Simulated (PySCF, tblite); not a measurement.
# C8H7Cl: dynamics, then NMR shifts on frames

Aim: move C8H7Cl (`C=C1C=CC=CC=C1Cl`) away from its starting geometry and see how NMR shifts follow the geometry.

Computed with tblite 0.8.0 and PySCF 2.14.0, with density-fitted response routines of our own, on a single molecule in the gas phase. Atoms are numbered from 0 throughout.

## (1) The starting structure

16 atoms, charge 0, multiplicity 1; geometry from: GFN2-xTB.

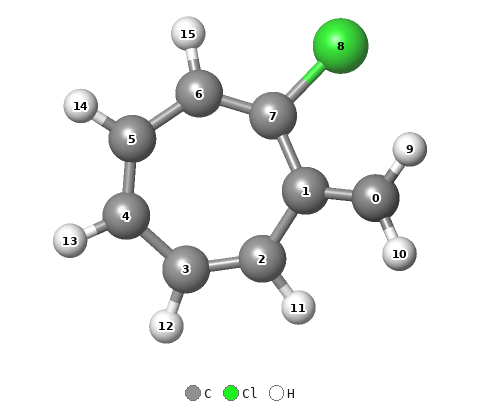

As it starts; carbon grey, chlorine green, hydrogen white, atoms numbered; sticks join atoms by distance.

## (2) Thermal motion with GFN2-xTB

What the job is given:

```
{"job": {"kind": "md", "xc": "GFN2-xTB", "basis": "xTB", "temperature": 600, "steps": 2000, "every": 50, "frames": 5}, "charge": 0, "multiplicity": 1}
C      2.339714    -0.794407     0.355759
C      1.126777    -0.369766    -0.018827
C      0.095167    -1.334916    -0.380956
C     -1.240043    -1.235742    -0.284526
C     -2.019556    -0.131446     0.193928
C     -1.621568     1.150460     0.311588
C     -0.343990     1.698754    -0.031177
C      0.824847     1.051606    -0.186715
Cl     2.189479     2.024364    -0.645355
H      3.132725    -0.113343     0.605535
H      2.555632    -1.844335     0.448298
H      0.498026    -2.275254    -0.737633
H     -1.818135    -2.108498    -0.563318
H     -3.048912    -0.363672     0.434669
H     -2.350623     1.880615     0.638087
H     -0.327138     2.774524    -0.150768
```

Method: GFN2-xTB Langevin dynamics, gas phase.

Started as:

```bash
$ OMP_NUM_THREADS=1 python probes_run.py task.json out
```

One launch serves the whole session: the jobs run in the order shown.

What it wrote:

```text
t/fs     T/K      E/eV
    0.0   487.9   -684.86877
   25.0   180.2   -684.16608
   50.0   387.0   -684.15237
   75.0   304.9   -683.95824
  100.0   425.5   -684.07300
  125.0   491.6   -684.31659
  150.0   465.6   -684.07035
  175.0   494.8   -683.98346
  200.0   586.1   -684.29392
  225.0   544.6   -684.10630
  250.0   365.2   -683.97148
  275.0   555.8   -684.21410
  300.0   604.6   -683.89612
  325.0   388.5   -683.62991
  350.0   502.5   -684.08791
  375.0   468.5   -683.86969
  400.0   720.7   -684.27648
  425.0   499.9   -683.88628
  450.0   564.2   -683.82225
  475.0   631.9   -683.88923
  500.0   623.0   -683.76773
  525.0   578.1   -683.83139
  550.0   668.5   -683.76436
  575.0   648.6   -683.97394
  600.0   355.3   -683.57158
  625.0   543.7   -683.93034
  650.0   582.8   -684.01506
  675.0   487.3   -683.45783
  700.0   768.2   -684.01449
  725.0   518.2   -683.94723
  750.0   484.2   -683.68349
  775.0   672.5   -683.76079
  800.0   478.5   -683.27083
  825.0   655.0   -683.83936
  850.0   520.8   -684.10186
  875.0   674.2   -683.81594
  900.0   825.4   -683.88391
  925.0   658.8   -683.88933
  950.0   606.6   -683.76591
  975.0   501.9   -683.75095
 1000.0   465.5   -683.86138
```

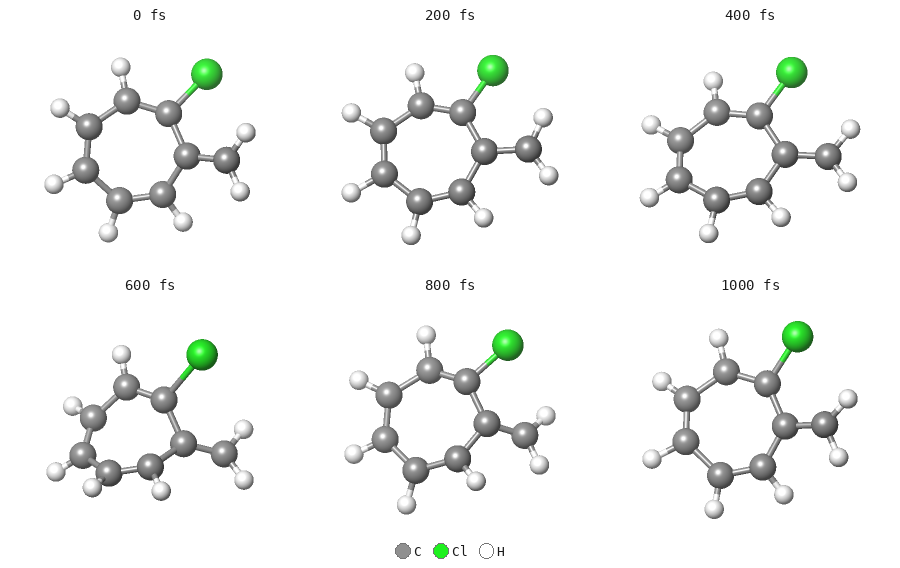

Frames of the run.

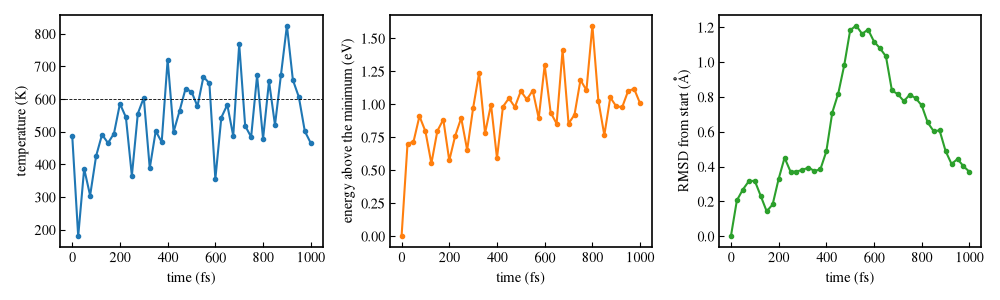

Temperature, potential energy and distance from the start.

Positions (Å) and forces (eV/Å) at 1000 fs:

```xyz
16

C     1.782   -0.562    1.888    1.880   -2.185    0.243
C     0.535   -0.306    1.504    0.219    1.922    0.260
C    -0.425   -1.386    1.420   -0.648    0.604   -1.081
C    -1.771   -1.346    1.331    0.393    2.799   -0.019
C    -2.616   -0.081    1.217   -1.830   -2.618    0.190
C    -2.325    1.214    1.002    3.265   -1.470    0.169
C    -0.953    1.774    1.023   -0.015   -2.098    0.549
C     0.242    1.113    1.299   -2.782    1.786   -0.225
Cl    1.488    2.313    1.516    0.405   -0.545   -0.093
H     2.679    0.043    2.110   -1.231   -0.082   -0.421
H     1.997   -1.648    1.930    0.194    0.646    0.318
H     0.016   -2.346    1.222    0.291   -0.290    0.513
H    -2.185   -2.323    1.310   -1.054   -0.135   -0.098
H    -3.755   -0.380    1.242    2.035    0.669   -0.145
H    -3.005    1.942    0.726   -1.540    0.834   -0.087
H    -0.981    2.843    0.928    0.418    0.164   -0.073
```

## (3) Shielding tensors: 250 fs, PBE0/pcSseg-1

What the job is given:

```
{"job": {"kind": "nmr", "xc": "PBE0", "basis": "pcSseg-1", "pop": false}, "charge": 0, "multiplicity": 1}
C      2.015600    -0.706500     0.359800
C      0.684800    -0.410500     0.405500
C     -0.225000    -1.550500     0.655600
C     -1.540100    -1.533600     0.748500
C     -2.605100    -0.547700     0.492600
C     -2.281100     0.730000     0.363200
C     -1.079700     1.417900     0.088400
C      0.198200     0.902900     0.018200
Cl     1.485300     1.998900    -0.480400
H      2.862500    -0.112900     0.466600
H      2.202400    -1.652400     0.898700
H      0.385700    -2.430900     0.987700
H     -1.980500    -2.489700     0.935500
H     -3.573100    -0.833300     0.638400
H     -3.179900     1.335200     0.365100
H     -1.110400     2.464700    -0.228700
```

Method: GIAO PBE0/pcSseg-1 NMR shielding, non-relativistic, gas phase.

What it wrote:

```text
coarse grid: 14656 points
cycle   1  E = -768.4728378529  dE =  1.555e+00  |g| = 4.359e-01  |ddm| = 4.143e+00
cycle   2  E = -768.4252647968  dE =  4.757e-02  |g| = 6.269e-01  |ddm| = 1.025e+00
cycle   3  E = -768.5211440508  dE = -9.588e-02  |g| = 1.283e-01  |ddm| = 7.292e-01
cycle   4  E = -768.5253494145  dE = -4.205e-03  |g| = 3.801e-02  |ddm| = 2.274e-01
cycle   5  E = -768.5256952980  dE = -3.459e-04  |g| = 1.265e-02  |ddm| = 6.656e-02
cycle   6  E = -768.5257316743  dE = -3.638e-05  |g| = 4.586e-03  |ddm| = 1.954e-02
cycle   7  E = -768.5257367924  dE = -5.118e-06  |g| = 1.853e-03  |ddm| = 6.526e-03
final grid: 139016 points
cycle   8  E = -768.5788371102  dE = -3.479e-05  |g| = 8.414e-03  |ddm| = 4.412e-02
cycle   9  E = -768.5788066429  dE =  3.047e-05  |g| = 1.302e-02  |ddm| = 2.674e-02
cycle  10  E = -768.5788538238  dE = -4.718e-05  |g| = 3.226e-03  |ddm| = 1.838e-02
cycle  11  E = -768.5788567867  dE = -2.963e-06  |g| = 5.156e-04  |ddm| = 4.013e-03
cycle  12  E = -768.5788568457  dE = -5.904e-08  |g| = 1.904e-04  |ddm| = 8.676e-04
cycle  13  E = -768.5788568541  dE = -8.343e-09  |g| = 5.919e-05  |ddm| = 2.424e-04
cycle  14  E = -768.5788568550  dE = -9.081e-10  |g| = 1.295e-05  |ddm| = 8.200e-05
converged SCF energy = -768.5788568550

GIAO shielding tensors (ppm)
atom      isotropic    diamagn.    paramagn.     s11        s22        s33       span
  0 C       67.266     248.218    -180.952     -9.423     62.981    148.238    157.661
  1 C       23.340     254.463    -231.123    -76.303     22.586    123.737    200.041
  2 C       40.738     253.157    -212.419    -54.880     59.794    117.300    172.180
  3 C       56.070     252.204    -196.134    -38.926     47.631    159.505    198.431
  4 C       50.968     258.541    -207.573    -68.299     65.322    155.882    224.181
  5 C       52.673     252.024    -199.352    -58.096     56.219    159.895    217.991
  6 C       51.117     250.953    -199.836    -44.806     65.291    132.867    177.673
  7 C       17.043     253.525    -236.481    -77.113     38.901     89.341    166.454
  8 Cl     627.635    1147.996    -520.361    455.545    504.321    923.039    467.494
  9 H       26.854      31.921      -5.066     23.771     25.481     31.312      7.541
 10 H       27.144      29.958      -2.815     24.727     26.434     30.270      5.542
 11 H       24.399      30.443      -6.043     21.492     23.519     28.188      6.696
 12 H       26.582      28.784      -2.201     24.171     26.444     29.132      4.962
 13 H       26.285      31.700      -5.415     23.708     26.129     29.018      5.311
 14 H       26.058      27.396      -1.338     23.561     25.423     29.190      5.629
 15 H       25.117      30.002      -4.884     21.789     23.049     30.514      8.725
```

Run time: 27 s. Hardware: 1 thread of Intel Xeon Platinum 8488C, shared host; peak memory 0.86 GiB.

The references, computed at this level on geometries of the same kind, shield at (ppm): ¹H TMS 31.72, ¹³C TMS 186.9, ³⁵Cl HCl 950. Their shielding less the atom's gives the shift. The references are single molecules in the gas phase. Each atom is listed at this fixed geometry, with no averaging over motion; a spectrum would average atoms that exchange fast.

| atoms | environment | σ (ppm) | δ (ppm) |
| --- | --- | --- | --- |
| C7 | fully substituted alkene carbon | 17.0 | 169.9 |
| C1 | fully substituted alkene carbon | 23.3 | 163.6 |
| C2 | alkene CH | 40.7 | 146.2 |
| C4 | alkene CH | 51.0 | 136.0 |
| C6 | alkene CH | 51.1 | 135.8 |
| C5 | alkene CH | 52.7 | 134.3 |
| C3 | alkene CH | 56.1 | 130.9 |
| C0 | terminal =CH2 carbon | 67.3 | 119.7 |
| H11 | hydrogen on an alkene CH | 24.40 | 7.32 |
| H15 | hydrogen on an alkene CH | 25.12 | 6.60 |
| H14 | hydrogen on an alkene CH | 26.06 | 5.66 |
| H13 | hydrogen on an alkene CH | 26.29 | 5.43 |
| H12 | hydrogen on an alkene CH | 26.58 | 5.13 |
| H9 | hydrogen on a terminal =CH2 carbon | 26.85 | 4.86 |
| H10 | hydrogen on a terminal =CH2 carbon | 27.14 | 4.57 |
| Cl8 | chlorine bonded to C | 628 | 322 |

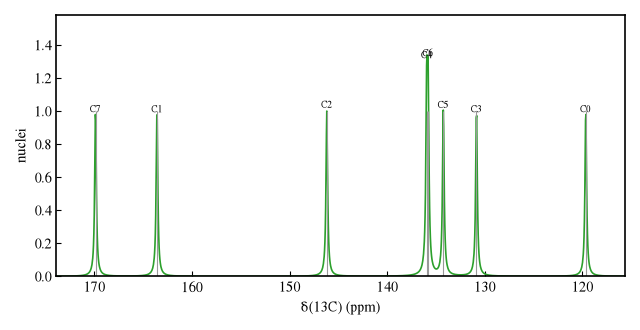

¹³C lines at the computed shifts, without couplings. Lines are broadened to a width of 0.20 ppm (Lorentzian).

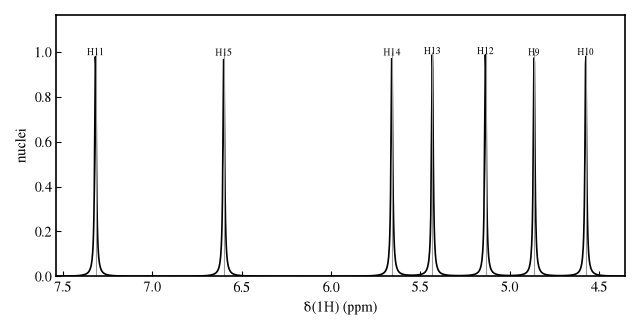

¹H lines at the computed shifts, without couplings. Lines are broadened to a width of 0.01 ppm (Lorentzian).

Ring of atoms C1, C2, C3, C4, C5, C6, C7: NICS(0) 7.8, NICS(1) 3.1, NICS(1)zz 14.1 ppm (means of both faces).

## (4) Shielding tensors: 425 fs, PBE0/pcSseg-1

What the job is given:

```
{"job": {"kind": "nmr", "xc": "PBE0", "basis": "pcSseg-1", "pop": false}, "charge": 0, "multiplicity": 1}
C      1.503200    -0.944700     0.782900
C      0.222500    -0.557000     0.870400
C     -0.724900    -1.526700     1.430500
C     -2.068700    -1.606500     1.529200
C     -3.091600    -0.630400     1.067800
C     -2.810900     0.508900     0.497400
C     -1.591800     1.229500     0.519600
C     -0.339100     0.775500     0.662000
Cl     0.956700     1.895200     0.186600
H      2.304200    -0.579000     0.241900
H      1.733800    -2.011400     0.678100
H     -0.142200    -2.273500     2.039600
H     -2.522700    -2.499300     1.987600
H     -4.073400    -1.030900     1.047000
H     -3.643800     1.170200     0.189900
H     -1.598500     2.297100     0.385000
```

Level: GIAO PBE0/pcSseg-1 NMR shielding, non-relativistic, gas phase.

What it wrote:

```text
coarse grid: 14656 points
cycle   1  E = -768.4710597654  dE =  1.552e+00  |g| = 4.255e-01  |ddm| = 4.111e+00
cycle   2  E = -768.4321330192  dE =  3.893e-02  |g| = 5.946e-01  |ddm| = 1.025e+00
cycle   3  E = -768.5169368667  dE = -8.480e-02  |g| = 1.243e-01  |ddm| = 6.951e-01
cycle   4  E = -768.5208728142  dE = -3.936e-03  |g| = 3.677e-02  |ddm| = 2.170e-01
cycle   5  E = -768.5211883268  dE = -3.155e-04  |g| = 1.387e-02  |ddm| = 6.488e-02
cycle   6  E = -768.5212333382  dE = -4.501e-05  |g| = 3.680e-03  |ddm| = 1.840e-02
cycle   7  E = -768.5212363302  dE = -2.992e-06  |g| = 1.475e-03  |ddm| = 5.003e-03
final grid: 139016 points
cycle   8  E = -768.5754853104  dE = -3.488e-05  |g| = 7.922e-03  |ddm| = 4.584e-02
cycle   9  E = -768.5754722370  dE =  1.307e-05  |g| = 1.022e-02  |ddm| = 2.350e-02
cycle  10  E = -768.5755002499  dE = -2.801e-05  |g| = 2.756e-03  |ddm| = 1.519e-02
cycle  11  E = -768.5755023619  dE = -2.112e-06  |g| = 5.100e-04  |ddm| = 3.403e-03
cycle  12  E = -768.5755024275  dE = -6.558e-08  |g| = 1.516e-04  |ddm| = 7.988e-04
cycle  13  E = -768.5755024325  dE = -4.983e-09  |g| = 5.632e-05  |ddm| = 1.963e-04
cycle  14  E = -768.5755024332  dE = -7.722e-10  |g| = 1.493e-05  |ddm| = 7.628e-05
converged SCF energy = -768.5755024332

GIAO shielding tensors (ppm)
atom      isotropic    diamagn.    paramagn.     s11        s22        s33       span
  0 C       71.676     253.632    -181.956      7.598     41.425    166.005    158.407
  1 C       34.606     250.684    -216.078    -51.361     22.538    132.641    184.002
  2 C       36.143     252.542    -216.398    -58.507     31.112    135.825    194.332
  3 C       49.969     253.508    -203.539    -54.339     54.678    149.567    203.906
  4 C       50.110     257.146    -207.036    -59.043     51.041    158.332    217.374
  5 C       60.264     251.008    -190.744    -41.339     64.343    157.788    199.127
  6 C       53.342     254.688    -201.346    -42.986     66.040    136.971    179.957
  7 C       30.587     256.678    -226.091    -50.101     44.138     97.722    147.823
  8 Cl     623.862    1149.304    -525.443    426.800    499.454    945.331    518.532
  9 H       27.105      33.114      -6.009     24.961     25.744     30.611      5.650
 10 H       26.689      30.138      -3.449     24.515     26.537     29.014      4.499
 11 H       24.483      28.230      -3.747     20.627     24.068     28.754      8.127
 12 H       25.182      27.294      -2.112     22.828     25.165     27.551      4.723
 13 H       25.715      28.838      -3.123     23.680     25.383     28.081      4.401
 14 H       25.539      26.809      -1.270     22.529     26.543     27.545      5.016
 15 H       25.128      31.976      -6.847     21.036     23.322     31.028      9.992
```

It took 26 s on 1 thread of Intel Xeon Platinum 8488C, shared host; peak memory 0.88 GiB.

This run: δ C7 156.3, C1 152.3, C2 150.8, C3 137.0, H11 7.23, H15 6.59 ppm.

(Continued in part 2 of 2.)
